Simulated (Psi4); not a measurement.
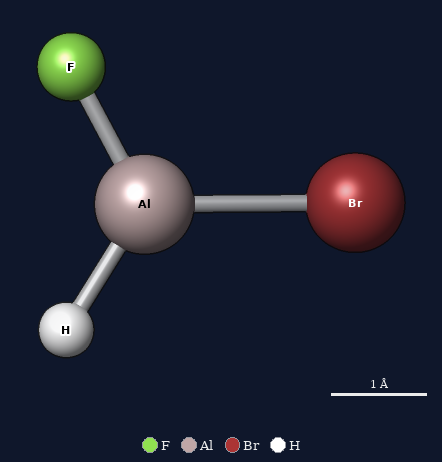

*The input geometry (ball-and-stick view, seen on its broad side). Sticks mark near contacts.*

## Excited-state calculation of AlHBrF

- system: AlHBrF, SMILES [F][AlH][Br]
- method: TDDFT (PBE0)/aug-cc-pVDZ, RKS (Psi4 1.11)

The geometry comes from this level: PBE0-D4/def2-TZVP.

**Input file (calc.inp)**
```python
memory 1.6 GB

molecule {
  F      0.779100    -0.805100     1.280100
  Al     0.132300     0.076200     0.056400
  Br    -1.566600    -0.822700    -1.088000
  H      0.710500     1.491300    -0.268800
  units angstrom
  symmetry c1
}

set basis aug-cc-pVDZ
set puream true
set scf_type df
set dft_radial_points 99
set dft_spherical_points 590
set df_basis_scf cc-pvqz-jkfit
set save_jk true

from psi4.driver.procrouting.response.scf_response import tdscf_excitations
E, wfn = energy("pbe0", return_wfn=True)
states = tdscf_excitations(wfn, states=4, tda=False)
```

Hardware: 1 thread of INTEL XEON PLATINUM @ 2.30GHz (Emerald Rapids), 24 GiB of memory available, shared host.

Run as:
```bash
psi4 -n 1 calc.inp calc.out
```

**What the program printed**
```
Psi4 1.11 release

   => Loading Basis Set <=

    Name: AUG-CC-PVDZ
    Role: ORBITAL
    Keyword: BASIS

         ---------------------------------------------------------
                                   SCF
                              RKS Reference
                        1 Threads,   1525 MiB Core
         ---------------------------------------------------------

  ==> Geometry <==

    Molecular point group: c1
    Full point group: C1

    Geometry (in Angstrom), charge = 0, multiplicity = 1:

       Center              X                  Y                   Z               Mass
    ------------   -----------------  -----------------  -----------------  -----------------
         F            1.609449688823    -0.196211587208     1.758968283147    18.998403162730
         AL           0.962649688823     0.685088412792     0.535268283147    26.981538530000
         BR          -0.736250311177    -0.213811587208    -0.609131716853    78.918337600000
         H            1.540849688823     2.100188412792     0.210068283147     1.007825032230

  Running in c1 symmetry.

  Rotational constants: A =      0.82627  B =      0.07795  C =      0.07123 [cm^-1]
  Rotational constants: A =  24770.90332  B =   2336.78690  C =   2135.34691 [MHz]
  Nuclear repulsion =  207.028600844508134

  Charge       = 0
  Multiplicity = 1
  Electrons    = 58
  Nalpha       = 29
  Nbeta        = 29

  ==> Algorithm <==

  SCF Algorithm Type is DF.
  DIIS enabled.
  MOM disabled.
  Fractional occupation disabled.
  Guess Type is SAD.
  Energy threshold   = 1.00e-06
  Density threshold  = 1.00e-06
  Integral threshold = 1.00e-12

  ==> Primary Basis <==

  Basis Set: AUG-CC-PVDZ
    Blend: AUG-CC-PVDZ
    Number of shells: 39
    Number of basis functions: 95
    Number of Cartesian functions: 102
    Spherical Harmonics?: true
    Max angular momentum: 2

  ==> DFT Potential <==

   => LibXC <=

    Version 7.1.2

   => Composite Functional: PBE0 <=

    PBE0 Hyb-GGA Exchange-Correlation Functional

    Deriv               =              1
    GGA                 =           TRUE
    Meta                =          FALSE

    Exchange Hybrid     =           TRUE
    MP2 Hybrid          =          FALSE

   => Exchange Functionals <=

    0.7500   Perdew, Burke & Ernzerhof

   => Exact (HF) Exchange <=

    0.2500               HF

   => Correlation Functionals <=

    1.0000   Perdew, Burke & Ernzerhof

   => LibXC Density Thresholds  <==

    XC_HYB_GGA_XC_PBEH:  1.00E-15

   => Molecular Quadrature <=

    Radial Scheme          =       TREUTLER
    Pruning Scheme         =           NONE
    Nuclear Scheme         =       TREUTLER

    Blocking Scheme        =         OCTREE
    BS radius alpha        =              1
    Pruning alpha          =              1
    Radial Points          =             99
    Spherical Points       =            590
    Total Points           =         228378
    Total Blocks           =           1786
    Max Points             =            255
    Max Functions          =             95
    Weights Tolerance      =       1.00E-15

   => Loading Basis Set <=

    Name: CC-PVQZ-JKFIT
    Role: JKFIT
    Keyword: DF_BASIS_SCF

  ==> Integral Setup <==

  DFHelper Memory: AOs need 0.039 GiB; user supplied 0.577 GiB.
  SCF_SUBTYPE=INCORE selected. In-core MEM_DF algorithm will be used.
  Using in-core AOs.

  ==> MemDFJK: Density-Fitted J/K Matrices <==

    J tasked:                   Yes
    K tasked:                   Yes
    wK tasked:                   No
    Memory [MiB]:               590
    Algorithm:                 Core
    Schwarz Cutoff:           1E-12
    Mask sparsity (%):       0.0665
    Fitting Condition:        1E-10

   => Auxiliary Basis Set <=

  Basis Set: CC-PVQZ-JKFIT
    Blend: CC-PVQZ-JKFIT
    Number of shells: 133
    Number of basis functions: 523
    Number of Cartesian functions: 689
    Spherical Harmonics?: true
    Max angular momentum: 5

  Cached 100.0% of DFT collocation blocks in 0.540 [GiB].

  Minimum eigenvalue in the overlap matrix is 1.6644896304E-03.
  Reciprocal condition number of the overlap matrix is 2.8525176131E-04.
    Using symmetric orthogonalization.

  ==> Pre-Iterations <==

  SCF Guess: Superposition of Atomic Densities via on-the-fly atomic UHF (no occupation information).

   -------------------------
    Irrep   Nso     Nmo
   -------------------------
     A         95      95
   -------------------------
    Total      95      95
   -------------------------

  ==> Iterations <==

                           Total Energy        Delta E     RMS |[F,P]|

   @DF-RKS iter SAD: -2914.72886577581494   -2.91473e+03   0.00000e+00
   @DF-RKS iter   1: -2916.41230197349932   -1.68344e+00   8.50251e-03 ADIIS/DIIS
   @DF-RKS iter   2: -2916.32375071764864    8.85513e-02   9.91910e-03 ADIIS/DIIS
   @DF-RKS iter   3: -2916.62410901004523   -3.00358e-01   2.17215e-03 ADIIS/DIIS
   @DF-RKS iter   4: -2916.63834437217201   -1.42354e-02   3.00650e-04 ADIIS/DIIS
   @DF-RKS iter   5: -2916.63875539955689   -4.11027e-04   9.69059e-05 DIIS
   @DF-RKS iter   6: -2916.63881545624645   -6.00567e-05   2.12067e-05 DIIS
   @DF-RKS iter   7: -2916.63881808180122   -2.62555e-06   2.47670e-06 DIIS
   @DF-RKS iter   8: -2916.63881810724524   -2.54440e-08   2.98922e-07 DIIS
  Energy and wave function converged.

  ==> Post-Iterations <==

   Electrons on quadrature grid:
      Ntotal   =   58.0000017253 ; deviation = 1.725e-06

    Orbital Energies [Eh]
    ---------------------

    Doubly Occupied:

       1A   -483.293813     2A    -62.697527     3A    -56.470576
       4A    -56.469404     5A    -56.469069     6A    -56.240453
       7A    -24.771715     8A     -8.803541     9A     -6.610453
      10A     -6.605213    11A     -6.604048    12A     -4.251532
      13A     -2.784925    14A     -2.780733    15A     -2.778032
      16A     -2.692863    17A     -2.691432    18A     -2.690493
      19A     -2.686253    20A     -2.686213    21A     -1.196883
      22A     -0.803538    23A     -0.501694    24A     -0.441924
      25A     -0.440078    26A     -0.420099    27A     -0.359404
      28A     -0.336374    29A     -0.327466

    Virtual:

      30A     -0.052235    31A     -0.032704    32A      0.005717
      33A      0.013167    34A      0.027398    35A      0.030679
      36A      0.052980    37A      0.064660    38A      0.076681
      39A      0.084706    40A      0.088881    41A      0.092824
      42A      0.106426    43A      0.118456    44A      0.123043
      45A      0.151435    46A      0.179836    47A      0.208825
      48A      0.228042    49A      0.240800    50A      0.247738
      51A      0.263899    52A      0.281930    53A      0.287635
      54A      0.288377    55A      0.309407    56A      0.319745
      57A      0.336750    58A      0.340834    59A      0.355331
      60A      0.437585    61A      0.449768    62A      0.450341
      63A      0.479032    64A      0.502014    65A      0.540556
      66A      0.579625    67A      0.695723    68A      0.703877
      69A      0.725115    70A      0.767218    71A      0.839929
      72A      0.953298    73A      1.018793    74A      1.025850
      75A      1.058597    76A      1.061497    77A      1.069623
      78A      1.101471    79A      1.195816    80A      1.260531
      81A      1.304769    82A      1.312408    83A      1.390905
      84A      1.506558    85A      1.554344    86A      1.643033
      87A      1.764473    88A      1.875240    89A      1.895470
      90A      2.594199    91A      4.466423    92A      4.491238
      93A      4.553510    94A      4.615704    95A      4.624385

    Final Occupation by Irrep:
              A
    DOCC [    29 ]
    NA   [    29 ]
    NB   [    29 ]

  @DF-RKS Final Energy: -2916.63881810724524

   => Energetics <=

    Nuclear Repulsion Energy =            207.0286008445081336
    One-Electron Energy =               -4471.8597947211865176
    Two-Electron Energy =                1439.0119410135032467
    DFT Exchange-Correlation Energy =     -90.8195652440700911
    Empirical Dispersion Energy =           0.0000000000000000
    VV10 Nonlocal Energy =                  0.0000000000000000
    Total Energy =                      -2916.6388181072452426

Computation Completed

Properties will be evaluated at   0.000000,   0.000000,   0.000000 [a0]

Properties computed using the SCF density matrix

 Multipole Moments:

 ------------------------------------------------------------------------------------
     Multipole            Electronic (a.u.)      Nuclear  (a.u.)        Total (a.u.)
 ------------------------------------------------------------------------------------

 L = 1.  Multiply by 2.5417464519 to convert [e a0] to [Debye]
 Dipole X            :         -5.1688869            5.2375308            0.0686439
 Dipole Y            :         -2.8760174            3.3203016            0.4442842
 Dipole Z            :         -3.3904346            3.1740982           -0.2163365
 Magnitude           :                                                    0.4989007

 ------------------------------------------------------------------------------------

	total time  =          6 seconds =       0.10 minutes

******************************************************************************************
**********                               WARNING                                **********
**********       The names of excited state variables changed between 1.5       **********
**********     and 1.6. For a quick solution, remove the symmetry specifier     **********
**********   from the variable name. For full details, see 'Notes on Psivars'   **********
**********                        in the documentation.                         **********
******************************************************************************************

         ---------------------------------------------------------
                         TDSCF excitation energies
         ---------------------------------------------------------

  ==> Options <==

     Residual threshold  : 1.0000e-04
     Initial guess       : denominators
     Reference           : RHF
     Solver type         : RPA (Hamiltonian)

  ==> Requested Excitations <==

      4 singlet states with A symmetry

  ==> Seeking the lowest 4 singlet states with A symmetry

                        Generalized Hamiltonian Solver

  ==> Options <==

    Max number of iterations        = 60
    Eigenvector tolerance           = 1.0000e-04
    Max number of expansion vectors = 800

  => Iterations <=
                              Max[D[value]]     Max[|R|]   # vectors
  HamiltonianSolver iter   1:   2.55696e-01  1.46743e-01     16
  HamiltonianSolver iter   2:   4.91214e-03  4.99583e-02     24
  HamiltonianSolver iter   3:   3.64300e-04  1.43137e-02     32
  HamiltonianSolver iter   4:   4.33841e-05  4.45466e-03     40
  HamiltonianSolver iter   5:   3.36273e-06  1.61151e-03     48
  HamiltonianSolver iter   6:   2.46057e-07  6.64237e-04     56
  HamiltonianSolver iter   7:   3.33165e-08  2.27634e-04     62
  HamiltonianSolver iter   8:   3.71462e-09  8.17815e-05     66      Converged

******************************************************************************************
**********                               WARNING                                **********
**********  Length-gauge rotatory strengths are **NOT** gauge-origin invariant  **********
******************************************************************************************

                                    Excitation Energy         Total Energy        Oscillator Strength             Rotatory Strength
     #   Sym: GS->ES (Trans)        au              eV              au          au (length)    au (velocity)    au (length)    au (velocity)
    ---- -------------------- --------------- --------------- --------------- --------------- --------------- --------------- ---------------
     1        A->A (1 A)       0.22478         6.11663        -2916.41404      0.0026          0.0024          0.0000          0.0000
     2        A->A (1 A)       0.24391         6.63708        -2916.39491      0.0371          0.0380          0.0000          0.0000
     3        A->A (1 A)       0.24854         6.76321        -2916.39027      0.0450          0.0455         -0.0002         -0.0002
     4        A->A (1 A)       0.25241         6.86856        -2916.38640      0.0066          0.0066          0.0003          0.0003

Contributing excitations and de-excitations
Only contributions with abs(coeff) > 1.00e-01 will be printed:

Excited State    1 (1 A):   0.22478 au   202.70 nm f = 0.0026
  Sums of squares: Xssq =  1.000201e+00; Yssq =  2.011679e-04; Xssq - Yssq =  1.000000e+00
     29a  ->  30a    -0.995002 (99.003%)

Excited State    2 (1 A):   0.24391 au   186.81 nm f = 0.0371
  Sums of squares: Xssq =  1.001730e+00; Yssq =  1.729590e-03; Xssq - Yssq =  1.000000e+00
     27a  ->  31a    -0.178160 ( 3.174%)
     28a  ->  30a    -0.927215 (85.973%)
     29a  ->  31a     0.281796 ( 7.941%)

Excited State    3 (1 A):   0.24854 au   183.32 nm f = 0.0450
  Sums of squares: Xssq =  1.000934e+00; Yssq =  9.342372e-04; Xssq - Yssq =  1.000000e+00
     28a  ->  30a    -0.280535 ( 7.870%)
     29a  ->  31a    -0.943429 (89.006%)
     29a  ->  32a     0.102645 ( 1.054%)

Excited State    4 (1 A):   0.25241 au   180.51 nm f = 0.0066
  Sums of squares: Xssq =  1.000220e+00; Yssq =  2.204821e-04; Xssq - Yssq =  1.000000e+00
     27a  ->  30a    -0.692983 (48.022%)
     28a  ->  31a     0.710304 (50.453%)

******************************************************************************************
**********                               WARNING                                **********
**********       The names of excited state variables changed between 1.5       **********
**********     and 1.6. For a quick solution, remove the symmetry specifier     **********
**********   from the variable name. For full details, see 'Notes on Psivars'   **********
**********                        in the documentation.                         **********
******************************************************************************************

    Psi4 run time: 0:00:27.43
```

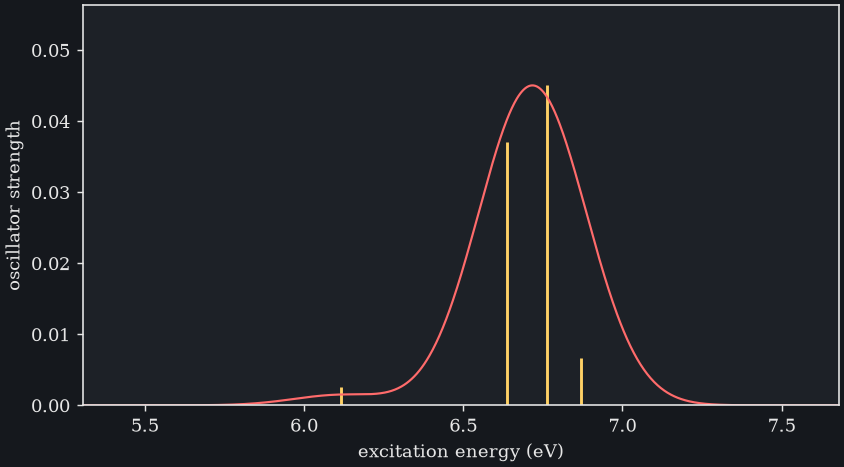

*Computed excitations as sticks (degenerate states added up, dark ones marked on the axis), with a Gaussian envelope of 0.35 eV full width at half maximum, scaled to the tallest.*

Of the 4 states the lowest lies at 6.12 eV (f = 0.003); the strongest line is at 6.76 eV, or 183 nm (f = 0.045).

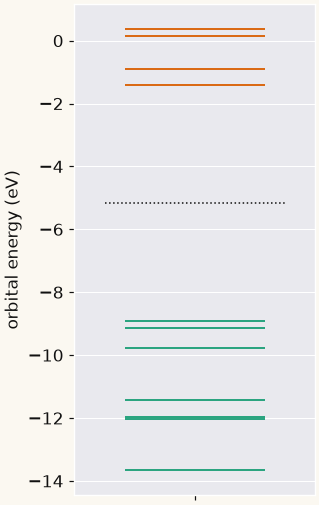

*Orbital energies near the frontier; the dotted line parts filled from empty levels, and levels within 0.02 eV of each other stand side by side.*

Highest filled −8.91 eV, lowest empty −1.42 eV, 7.49 eV apart.

**Summary**

| quantity | value |
| --- | --- |
| outcome | converged |
| total energy | −2916.638818 hartree |
| basis functions | 95 |
| HOMO | −8.91 eV |
| LUMO | −1.42 eV |
| dipole moment | 1.27 D |
| lowest excitation | 6.12 eV |
| wall time | 29 s |
| peak memory | 0.93 GiB |
